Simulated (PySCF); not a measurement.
# triplet C2H4S at 6 levels

We compute a comparison of 6 runs (U-r2SCAN/aug-cc-pVDZ, UB3LYP/aug-cc-pVDZ, UBHLYP/aug-cc-pVDZ, UM06-2X/aug-cc-pVDZ, UM06-L/aug-cc-pVDZ, USVWN5/aug-cc-pVDZ) of triplet C2H4S. 

Program for the calculation: PySCF 2.14.0.

1 further run of the same task is left out (set aside as unsound or not needed).

**1. The system as given**

The species is C2H4S (7 atoms), meant as a triplet with charge 0. As SMILES of the parent species, `C1CS1`. The shape is that of a PBE0-D4/def2-TZVP optimisation. That shape belongs to the parent species and isn't relaxed for this state.

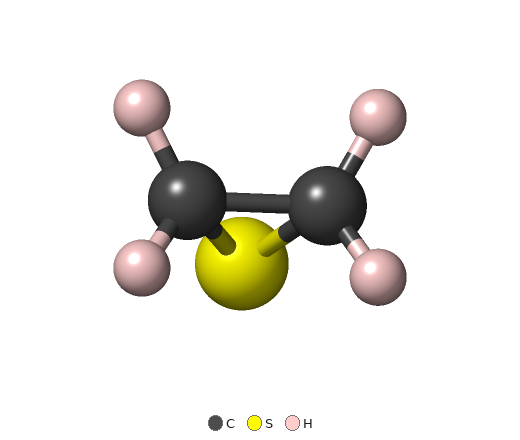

Viewed from a chosen angle; carbon dark grey, sulfur yellow, hydrogen pink.

**2. The energy at U-r2SCAN/aug-cc-pVDZ (run 1)**

Contents of run.py:

```python
from pyscf import gto, dft

mol = gto.M(
    atom='''
C     -0.515770     0.123480    -0.520180
C      0.600760    -0.036080     0.435470
S     -0.898110    -0.923600     0.895080
H     -0.448740    -0.388430    -1.473330
H     -1.032050     1.076250    -0.547280
H      0.855300     0.806520     1.068140
H      1.438610    -0.658150     0.142080
''',
    spin=2,
    verbose=3,
    max_memory=1860,
    basis='aug-cc-pvdz',
)

mf = dft.UKS(mol, xc='r2scan')
mf.conv_tol = 1e-10
mf.grids.level = 5
mf.kernel()
if not mf.converged:
    mf = mf.newton().run(mf.mo_coeff, mf.mo_occ)

e_tot = mf.e_tot
print('Final energy', e_tot)
```

Started as:

```sh
$ OMP_NUM_THREADS=1 python run.py
```

The log of the run:

```text
WARN: HOMO -0.0724934643493849 >= LUMO -0.267657073718656

WARN: HOMO -0.0127618034499326 >= LUMO -0.195458975018062

WARN: HOMO -0.0543050678261823 >= LUMO -0.201404814630664

WARN: HOMO -0.0589067272002608 >= LUMO -0.20320555026654

WARN: HOMO -0.0564582461877001 >= LUMO -0.197440804653283

WARN: HOMO -0.0576294132639688 >= LUMO -0.198886336149189

WARN: HOMO -0.0576746596426854 >= LUMO -0.198679764274329

WARN: HOMO -0.0576594873880181 >= LUMO -0.198622257049327

WARN: HOMO -0.0576307418194628 >= LUMO -0.198593501337011

WARN: HOMO -0.0576303413116528 >= LUMO -0.198593818465194

WARN: HOMO -0.0576302409867595 >= LUMO -0.198593992248718

WARN: HOMO -0.057629955698979 >= LUMO -0.198593808751722

WARN: HOMO -0.0576299228689239 >= LUMO -0.198593692839716

converged SCF energy = -476.551529306197  <S^2> = 2.0073301  2S+1 = 3.0048828
Final energy -476.55152930619727
```

It took 95 s on 1 thread of Arm Neoverse V1, shared host; peak memory 0.65 GiB.

**3. The energy at UB3LYP/aug-cc-pVDZ (run 2)**

Contents of job.py:

```python
from pyscf import gto, dft

mol = gto.M(
    atom='''
C       -0.515770       0.123480      -0.520180
C        0.600760      -0.036080       0.435470
S       -0.898110      -0.923600       0.895080
H       -0.448740      -0.388430      -1.473330
H       -1.032050       1.076250      -0.547280
H        0.855300       0.806520       1.068140
H        1.438610      -0.658150       0.142080
''',
    basis='aug-cc-pvdz',
    max_memory=1860,
    verbose=4,
    spin=2,
)

ks = dft.UKS(mol, xc='b3lyp')
ks.conv_tol = 1e-10
ks.grids.level = 5
ks.kernel()
if not ks.converged:
    ks = ks.newton().run(ks.mo_coeff, ks.mo_occ)

e_final = ks.e_tot
print('E = %.10f Eh' % e_final)
```

Started as:

```sh
$ OMP_NUM_THREADS=1 python job.py
```

The log of the run:

```text
PySCF version 2.14.0

[... 62 lines left out ...]
[... the frontier-level lines of each cycle are left out ...]
[... 11 lines left out ...]
[... 11 lines left out ...]
[... 11 lines left out ...]
[... 11 lines left out ...]
[... 1 line left out ...]
cycle= 10 E= -476.643450745364  delta_E= -1.94e-10  |g|= 3.77e-06  |ddm|= 0.000301


cycle= 11 E= -476.643450745373  delta_E= -8.87e-12  |g|= 3.07e-06  |ddm|= 3.97e-05


Extra cycle  E= -476.64345074537  delta_E= 3.18e-12  |g|= 4.99e-06  |ddm|= 2.02e-05
converged SCF energy = -476.64345074537  <S^2> = 2.0046086  2S+1 = 3.0030708
E = -476.6434507454 Eh
```

Run time: 38 s. Hardware: 1 thread of Arm Neoverse V1, shared host; peak memory 0.59 GiB.

Run 3 isn't shown in full; the table further down has it.

**4. The energy at UM06-2X/aug-cc-pVDZ (run 4)**

Contents of input.py:

```python
from pyscf import gto, dft

mol = gto.M(
    atom=[
    ('C', (-0.515770, 0.123480, -0.520180)),
    ('C', (0.600760, -0.036080, 0.435470)),
    ('S', (-0.898110, -0.923600, 0.895080)),
    ('H', (-0.448740, -0.388430, -1.473330)),
    ('H', (-1.032050, 1.076250, -0.547280)),
    ('H', (0.855300, 0.806520, 1.068140)),
    ('H', (1.438610, -0.658150, 0.142080)),
],
    charge=0,
    basis='aug-cc-pvdz',
    spin=2,
    verbose=4,
    max_memory=1860,
)

mf = dft.UKS(mol, xc='m06-2x')
mf.conv_tol = 1e-10
mf.grids.level = 5
mf.kernel()
if not mf.converged:
    mf = mf.newton().run(mf.mo_coeff, mf.mo_occ)

etot = mf.e_tot
print('Final energy', etot)
```

Started as:

```sh
$ OMP_NUM_THREADS=1 python input.py
```

The log of the run:

```text
PySCF version 2.14.0

[... 63 lines left out ...]
[... the frontier-level lines of each cycle are left out ...]
[... 11 lines left out ...]
[... 11 lines left out ...]
[... 11 lines left out ...]
[... 11 lines left out ...]
[... 1 line left out ...]
cycle= 10 E= -476.559177480106  delta_E= -2.36e-09  |g|= 5.63e-06  |ddm|= 0.00149


cycle= 11 E= -476.559177480179  delta_E= -7.34e-11  |g|= 1.23e-06  |ddm|= 0.00037


Extra cycle  E= -476.559177480182  delta_E= -2.27e-12  |g|= 6.4e-07  |ddm|= 7.28e-05
converged SCF energy = -476.559177480182  <S^2> = 2.0047485  2S+1 = 3.003164
Final energy -476.5591774801816
```

Wall time 91 s (1 thread of Arm Neoverse V1, shared host); peak memory 0.65 GiB.

Run 5 isn't shown in full; the table further down has it.

**5. A single-point energy at USVWN5/aug-cc-pVDZ (run 6)**

run.py, as its differences from that of step 2:

```diff
@@ -12,9 +12,10 @@
 ''',
-    spin=2,
-    verbose=3,
     max_memory=1860,
     basis='aug-cc-pvdz',
+    verbose=3,
+    spin=2,
 )
 
-mf = dft.UKS(mol, xc='r2scan')
+mf = dft.UKS(mol)
+mf.xc = 'svwn'
 mf.conv_tol = 1e-10
@@ -25,3 +26,3 @@
 
-e_tot = mf.e_tot
-print('Final energy', e_tot)
+energy = mf.e_tot
+print(f'total energy: {energy:.8f} hartree')
```

Started as:

```sh
$ OMP_NUM_THREADS=1 python run.py
```

The log of the run:

```text
WARN: HOMO -0.0838692551105487 >= LUMO -0.263307767439372

WARN: HOMO -0.00735362825244474 >= LUMO -0.203692766797165

WARN: HOMO -0.0584268032547617 >= LUMO -0.22400996396791

WARN: HOMO -0.0697969864306507 >= LUMO -0.247137728674501

WARN: HOMO -0.0546847324921167 >= LUMO -0.226155269715686

WARN: HOMO -0.0571930611917488 >= LUMO -0.230627252915264

WARN: HOMO -0.0576860127094965 >= LUMO -0.230774014217619

WARN: HOMO -0.057736324440012 >= LUMO -0.230802179741951

WARN: HOMO -0.0577479240168848 >= LUMO -0.2308268048348

WARN: HOMO -0.0577516318013229 >= LUMO -0.230837171351259

WARN: HOMO -0.0577547576745161 >= LUMO -0.230838465391698

WARN: HOMO -0.0577552879145617 >= LUMO -0.230839011648401

WARN: HOMO -0.0577550453397211 >= LUMO -0.230839019829455

converged SCF energy = -474.512214433646  <S^2> = 2.0011686  2S+1 = 3.000779
total energy: -474.51221443 hartree
```

Wall time 27 s (1 thread of Arm Neoverse V1, shared host); peak memory 0.39 GiB.

**6. All runs side by side**

| run | level | energy (Eh) | dipole moment (D) | HOMO energy (eV) | ⟨S²⟩ | wall time |
| --- | --- | --- | --- | --- | --- | --- |
| 1 | U-r2SCAN/aug-cc-pVDZ | -476.551529 | 1.28 | -1.57 | 2.007 | 95 s |
| 2 | UB3LYP/aug-cc-pVDZ | -476.643451 | 1.10 | -2.18 | 2.005 | 38 s |
| 3 | UBHLYP/aug-cc-pVDZ | -476.567603 | 1.16 | -3.04 | 2.011 | 41 s |
| 4 | UM06-2X/aug-cc-pVDZ | -476.559177 | 1.10 | -3.00 | 2.005 | 91 s |
| 5 | UM06-L/aug-cc-pVDZ | -476.612443 | 1.12 | -1.16 | 2.005 | 1.7 min |
| 6 | USVWN5/aug-cc-pVDZ | -474.512214 | 1.14 | -1.57 | 2.001 | 27 s |

**7. Results**

```
                                 quantity          value
                      run 6: total energy  -474.51221 Eh
                     run 6: dipole moment         1.14 D
run 6: HOMO energy (highest over α and β)       -1.57 eV
                              run 6: ⟨S²⟩          2.001
```

**Reading.** The dipole moment (its size) runs from 1.10 D (UB3LYP/aug-cc-pVDZ) to 1.28 D (U-r2SCAN/aug-cc-pVDZ). Totals of different functionals can't be ranked against each other. All runs together took 6.5 min, the longest 1.7 min.
